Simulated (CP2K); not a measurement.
**ZrO (SMILES [O][Zr]): BLYP-D3(BJ)/DZVP-MOLOPT-SR-GTH (core potential)**

What is the energy change on altering one bond length of ZrO at BLYP-D3(BJ)/DZVP-MOLOPT-SR-GTH (core potential)? 

The calculation is run with CP2K 2026.2.

1 further run of the same task is left out (set aside as unsound or not needed).

## (1) The structure to begin with

ZrO has 2 atoms, charge 0, and is taken as a singlet. As SMILES, `[O][Zr]`. The bond length is the measured one.

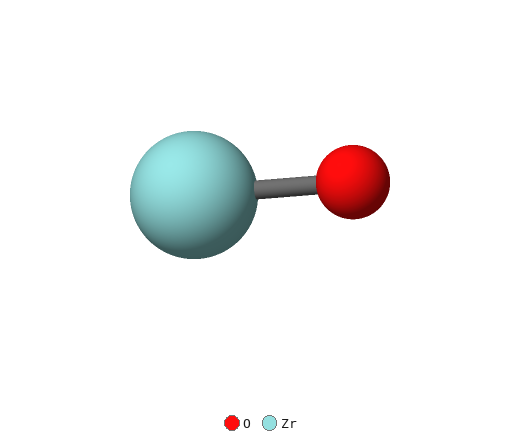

The structure, seen from a chosen angle (oxygen red, zirconium light teal).

## (2) A single-point energy at BLYP-D3(BJ)/DZVP-MOLOPT-SR-GTH (core potential)

Input file calc.inp:

```
&FORCE_EVAL
 METHOD Quickstep
 &DFT
  BASIS_SET_FILE_NAME BASIS_MOLOPT
  POTENTIAL_FILE_NAME GTH_POTENTIALS
  &QS
   METHOD GPW
   EPS_DEFAULT 1.0E-10
  &END
  # real-space grids
  &MGRID
   CUTOFF 400
   REL_CUTOFF 50
   NGRIDS 4
  &END
  # cluster boundary conditions
  &POISSON
   PERIODIC NONE
   POISSON_SOLVER MULTIPOLE
  &END
  # SCF settings
  &SCF
   SCF_GUESS ATOMIC
   EPS_SCF 1.0E-06
   MAX_SCF 40
   &OT
    MINIMIZER DIIS
    PRECONDITIONER FULL_SINGLE_INVERSE
   &END
   &OUTER_SCF
    EPS_SCF 1.0E-06
    MAX_SCF 8
   &END
  &END
  &XC
   &XC_FUNCTIONAL BLYP
   &END
   &VDW_POTENTIAL
    POTENTIAL_TYPE PAIR_POTENTIAL
    &PAIR_POTENTIAL
     TYPE DFTD3(BJ)
     PARAMETER_FILE_NAME dftd3.dat
     REFERENCE_FUNCTIONAL BLYP
     R_CUTOFF 15
    &END
   &END
  &END
  # extra output
  &PRINT
   &MOMENTS
    PERIODIC F
    REFERENCE COM
    MAX_MOMENT 1
   &END
   &MO_CUBES
    NLUMO 5
    NHOMO -1
    WRITE_CUBE F
   &END
   &HIRSHFELD OFF
   &END
  &END
 &END
 &SUBSYS
  &CELL
   ABC 7 7 8.7
   PERIODIC NONE
  &END
  &COORD
   O      3.500000     3.500000     3.494200
   Zr     3.500000     3.500000     5.205800
  &END
  &KIND O
   BASIS_SET DZVP-MOLOPT-SR-GTH-q6
   POTENTIAL GTH-BLYP-q6
  &END
  &KIND Zr
   BASIS_SET DZVP-MOLOPT-SR-GTH-q12
   POTENTIAL GTH-BLYP-q12
  &END
 &END
&END

&GLOBAL
 PROJECT calc
 RUN_TYPE ENERGY
 PRINT_LEVEL MEDIUM
&END
```

Launch:

```sh
$ OMP_NUM_THREADS=1 cp2k.psmp -i calc.inp > calc.out 2>&1
```

Standard output:

```text
CP2K| version string:                                       CP2K version 2026.2
 CP2K| Input file name                                                  calc.inp

 GLOBAL| Basis set file name                                        BASIS_MOLOPT
 GLOBAL| Potential file name                                      GTH_POTENTIALS
 GLOBAL| Coordinate file name                                      __STD_INPUT__
 GLOBAL| Method name                                                        CP2K
 GLOBAL| Project name                                                       calc
 GLOBAL| Run type                                                         ENERGY
 GLOBAL| FFT library                                                       FFTW3
 GLOBAL| Diagonalization library                                       ScaLAPACK
 GLOBAL| Global print level                                               MEDIUM
 GLOBAL| Total number of message passing processes                             1
 GLOBAL| Number of threads for this process                                    1
 GLOBAL| CPU model name                                                  UNKNOWN

 CELL| Volume [angstrom^3]:                                           426.300000
 CELL| Vector a [angstrom]:       7.000     0.000     0.000   |a| =     7.000000
 CELL| Vector b [angstrom]:       0.000     7.000     0.000   |b| =     7.000000
 CELL| Vector c [angstrom]:       0.000     0.000     8.700   |c| =     8.700000
 CELL| Angle (b,c), alpha [degree]:                                    90.000000
 CELL| Angle (a,c), beta  [degree]:                                    90.000000
 CELL| Angle (a,b), gamma [degree]:                                    90.000000
 CELL| Numerically orthorhombic:                                             YES
 CELL| Periodicity                                                          NONE

 GENERATE|  Preliminary Number of Bonds generated:                             0
 GENERATE|  Achieved consistency in connectivity generation.

 PW_GRID| Information for grid number                                          1
 PW_GRID| Cutoff [a.u.]                                                     42.1
 PW_GRID| spherical cutoff:                                                   NO
 PW_GRID|   Bounds   1              0      49                Points:          50
 PW_GRID|   Bounds   2              0      49                Points:          50
 PW_GRID|   Bounds   3              0      49                Points:          50
 PW_GRID| Volume element (a.u.^3)  0.2301E-01     Volume (a.u.^3)      2876.8150
 PW_GRID| Grid span                                                    HALFSPACE

 DFT| Spin restricted Kohn-Sham (RKS) calculation                            RKS
 DFT| Multiplicity                                                             1
 DFT| Number of spin states                                                    1
 DFT| Charge                                                                   0
 DFT| Self-interaction correction (SIC)                                       NO
 DFT| Cutoffs: density                                              1.000000E-10
 DFT|          gradient                                             1.000000E-10
 DFT|          tau                                                  1.000000E-10
 DFT|          cutoff_smoothing_range                               0.000000E+00
 DFT| XC density smoothing                                                  NONE
 DFT| XC derivatives                                                          PW

 FUNCTIONAL| BECKE88:
 FUNCTIONAL| LYP:

 vdW POTENTIAL|                                                   Pair Potential
 vdW POTENTIAL|          DFT-D3 (Version 3.1)
 vdW POTENTIAL|          Potential Form: S. Grimme et al, JCP 132: 154104 (2010)
 vdW POTENTIAL|          BJ Damping: S. Grimme et al, JCC 32: 1456 (2011)
 vdW POTENTIAL|          Cutoff Radius [Bohr]:                             28.35
 vdW POTENTIAL|          s6 Scaling Factor:                               1.0000
 vdW POTENTIAL|          a1 Damping Factor:                               0.4298
 vdW POTENTIAL|          s8 Scaling Factor:                               2.6996
 vdW POTENTIAL|          a2 Damping Factor:                               4.2359
 vdW POTENTIAL|          Cutoff for CN calculation:                   0.1000E-05

 QS| Method:                                                                 GPW
 QS| Density plane wave grid type                        NON-SPHERICAL FULLSPACE
 QS| Number of grid levels:                                                    4
 QS| Density cutoff [a.u.]:                                                200.0
 QS| Multi grid cutoff [a.u.]: 1) grid level                               200.0
 QS|                           2) grid level                                66.7
 QS|                           3) grid level                                22.2
 QS|                           4) grid level                                 7.4
 QS| Grid level progression factor:                                          3.0
 QS| Relative density cutoff [a.u.]:                                        25.0
 QS| Interaction thresholds: eps_pgf_orb:                                1.0E-05
 QS|                         eps_filter_matrix:                          0.0E+00
 QS|                         eps_core_charge:                            1.0E-12
 QS|                         eps_rho_gspace:                             1.0E-10
 QS|                         eps_rho_rspace:                             1.0E-10
 QS|                         eps_gvg_rspace:                             1.0E-05
[... 132 lines left out ...]
  Step     Update method      Time    Convergence         Total energy    Change
[... 5 lines left out ...]
  Decoupling Energy:                                               0.0006784895
[... 5 lines left out ...]
  Decoupling Energy:                                               0.0033096005
[... 5 lines left out ...]
  Decoupling Energy:                                               0.0022435107
[... 5 lines left out ...]
  Decoupling Energy:                                               0.0019702480
[... 5 lines left out ...]
  Decoupling Energy:                                               0.0018641575
[... 5 lines left out ...]
  Decoupling Energy:                                               0.0018307243
[... 5 lines left out ...]
  Decoupling Energy:                                               0.0018355867
[... 5 lines left out ...]
  Decoupling Energy:                                               0.0017647151
[... 5 lines left out ...]
  Decoupling Energy:                                               0.0017773937
[... 5 lines left out ...]
  Decoupling Energy:                                               0.0017682874
[... 5 lines left out ...]
  Decoupling Energy:                                               0.0017601983
[... 5 lines left out ...]
  Decoupling Energy:                                               0.0017573813
[... 5 lines left out ...]
  Decoupling Energy:                                               0.0017620453
[... 14 lines left out ...]
  Hartree energy:                                              43.63907325380200
[... 3 lines left out ...]
  Total energy:                                               -62.95661624110047
[... 17 lines left out ...]
  Decoupling Energy:                                               0.0017622247
[... 5 lines left out ...]
  Decoupling Energy:                                               0.0017629627
[... 5 lines left out ...]
  Decoupling Energy:                                               0.0017617776
[... 5 lines left out ...]
  Decoupling Energy:                                               0.0017621683
[... 5 lines left out ...]
  Decoupling Energy:                                               0.0017623908
[... 5 lines left out ...]
  Decoupling Energy:                                               0.0017623083
[... 5 lines left out ...]
  Decoupling Energy:                                               0.0017623143
[... 5 lines left out ...]
  Decoupling Energy:                                               0.0017623541
[... 5 lines left out ...]
  Decoupling Energy:                                               0.0017623344
[... 5 lines left out ...]
  Decoupling Energy:                                               0.0017623493
[... 5 lines left out ...]
  Decoupling Energy:                                               0.0017623411
[... 5 lines left out ...]
  Decoupling Energy:                                               0.0017623457
[... 5 lines left out ...]
  Decoupling Energy:                                               0.0017623429
[... 5 lines left out ...]
  Decoupling Energy:                                               0.0017623446
[... 9 lines left out ...]
  Overlap energy of the core charge distribution:               0.00000002205736
  Self energy of the core charge distribution:               -128.14871088258786
  Core Hamiltonian energy:                                     30.73112498314894
  Hartree energy:                                              43.63859996331078
  Exchange-correlation energy:                                 -9.17571273270616
  Dispersion energy:                                           -0.00192719373128

  Total energy:                                               -62.95662584050820

  outer SCF iter =    2 RMS gradient =   0.15E-05 energy =        -62.9566258405

  ----------------------------------- OT ---------------------------------------
  Minimizer      : DIIS                : direct inversion
                                         in the iterative subspace
                                         using   7 DIIS vectors
                                         safer DIIS on
  Preconditioner : FULL_SINGLE_INVERSE : inversion of
                                         H + eS - 2*(Sc)(c^T*H*c+const)(Sc)^T
  Precond_solver : DEFAULT
  stepsize       :    0.08000000                  energy_gap     :    0.08000000
  eps_taylor     :   0.10000E-15                  max_taylor     :             4
  ----------------------------------- OT ---------------------------------------

  Step     Update method      Time    Convergence         Total energy    Change
  ------------------------------------------------------------------------------
  Decoupling Energy:                                               0.0017623434
     1 OT DIIS     0.80E-01    0.9     0.00000120       -62.9566258405 -8.28E-12
  Decoupling Energy:                                               0.0017623414
     2 OT DIIS     0.80E-01    0.4     0.00000428       -62.9566258405  3.05E-11
  Decoupling Energy:                                               0.0017623435
     3 OT DIIS     0.80E-01    0.4     0.00000138       -62.9566258405 -4.26E-11
  Decoupling Energy:                                               0.0017623441
     4 OT DIIS     0.80E-01    0.4     0.00000079       -62.9566258405 -5.10E-12

  *** SCF run converged in     4 steps ***

  Electronic density on regular grids:        -18.0000000001       -0.0000000001
  Core density on regular grids:               17.9999999989       -0.0000000011
  Total charge density on r-space grids:       -0.0000000011
  Total charge density g-space grids:          -0.0000000011

  Overlap energy of the core charge distribution:               0.00000002205736
  Self energy of the core charge distribution:               -128.14871088258786
  Core Hamiltonian energy:                                     30.73112518689428
  Hartree energy:                                              43.63859975543560
  Exchange-correlation energy:                                 -9.17571272860183
  Dispersion energy:                                           -0.00192719373128

  Total energy:                                               -62.95662584053372

  outer SCF iter =    3 RMS gradient =   0.79E-06 energy =        -62.9566258405
  outer SCF loop converged in   3 iterations or   84 steps

 !-----------------------------------------------------------------------------!
                     Mulliken Population Analysis

 #  Atom  Element  Kind  Atomic population                           Net charge
       1     O        1          6.264107                             -0.264107
       2     Zr       2         11.735893                              0.264107
 # Total charge                             18.000000                 -0.000000

 !-----------------------------------------------------------------------------!

 ELECTRIC/MAGNETIC MOMENTS
  Reference Point [Bohr]              6.61404147      6.61404147      9.35490524
  Charges
    Electronic=    -18.00000000    Core=    18.00000000    Total=    -0.00000000
  Dipoles are based on the traditional operator.
  Dipole moment [Debye]
    X=  0.1438327E-04 Y= -0.5749166E-05 Z=  0.2598177E+01  Total=      2.5981770

  Eigenvalues of the occupied subspace spin            1
 ---------------------------------------------
      -2.05014789     -1.24003739     -1.22459856     -1.22459764
      -0.77743643     -0.29930235     -0.29930198     -0.29512903
      -0.14927412
 Fermi Energy [eV] :   -4.061955

  Using OT eigensolver for additional unoccupied orbitals spin            1
  Lowest Eigenvalues of the unoccupied subspace spin            1
 -----------------------------------------------------
 OT| Eigensolver reached convergence in 53 iterations
      -0.14093018     -0.14085543     -0.08003800     -0.08003741
      -0.03896776

 HOMO - LUMO gap [eV] :    0.227050

 ENERGY| Total FORCE_EVAL ( QS ) energy [hartree]            -62.956625840533718

 MEMORY| Estimated peak process memory [MiB]                                 471

 -------------------------------------------------------------------------------
 ----                             MULTIGRID INFO                            ----
 -------------------------------------------------------------------------------
 count for grid        1:          14985          cutoff [a.u.]          200.00
 count for grid        2:           5631          cutoff [a.u.]           66.67
 count for grid        3:           4305          cutoff [a.u.]           22.22
 count for grid        4:           1754          cutoff [a.u.]            7.41
 total gridlevel count  :          26675

 -------------------------------------------------------------------------------
 -                                                                             -
 -                                T I M I N G                                  -
 -                                                                             -
 -------------------------------------------------------------------------------
 SUBROUTINE                       CALLS  ASD         SELF TIME        TOTAL TIME
                                MAXIMUM       AVERAGE  MAXIMUM  AVERAGE  MAXIMUM
 CP2K                                 1  1.0    0.052    0.052   38.211   38.211
 qs_energies                          1  2.0    0.000    0.000   37.889   37.889
 scf_env_do_scf                       1  3.0    0.000    0.000   37.475   37.475
 scf_env_do_scf_inner_loop           84  4.0    0.007    0.007   36.311   36.311
 qs_ks_update_qs_env                 87  5.0    0.001    0.001   30.837   30.837
 rebuild_ks_matrix                   84  6.0    0.000    0.000   30.832   30.832
 qs_ks_build_kohn_sham_matrix        84  7.0    0.010    0.010   30.832   30.832
 fft_wrap_pw1pw2                   1434 10.3    0.025    0.025   25.069   25.069
 fft_wrap_pw1pw2_200                927 11.8    0.130    0.130   24.316   24.316
 qs_vxc_create                       84  8.0    0.002    0.002   22.889   22.889
 xc_vxc_pw_create                    84  9.0    0.366    0.366   22.887   22.887
 fft3d_s                           1435 12.3   16.169   16.169   16.182   16.182
 xc_pw_derive                       504 11.0    0.004    0.004   14.777   14.777
 xc_rho_set_and_dset_create          84 10.0    1.391    1.391   11.614   11.614
 xc_pw_divergence                    84 10.0    0.002    0.002   10.778   10.778
 -------------------------------------------------------------------------------

 -------------------------------------------------------------------------------
```

Wall time 39 s (1 thread of Arm Neoverse V1, shared host); peak memory 0.46 GiB.

(Part 1 of 2 ends here.)
